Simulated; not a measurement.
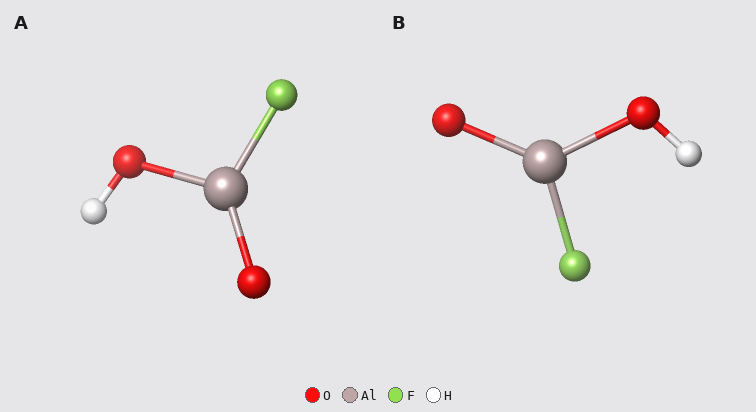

2 stationary structures of one formula. State: charge −1, singlet. Geometries: PBE-D4/def2-SVPD. Electronic energies: PBE-D4/def2-SVPD, without zero-point energy. No frequency run is at hand to confirm each as a minimum.

> Which structure is the most stable?

A is lowest (Cs); B lies 1.0 kcal/mol above it (Cs).

Of two timed runs behind this (inputs of 5 atoms), the shorter needed 15 s of wall time and the longer 32 s, on 2 threads of Arm Neoverse V1. The hosts were shared, so the times are rough. The program was a development build.
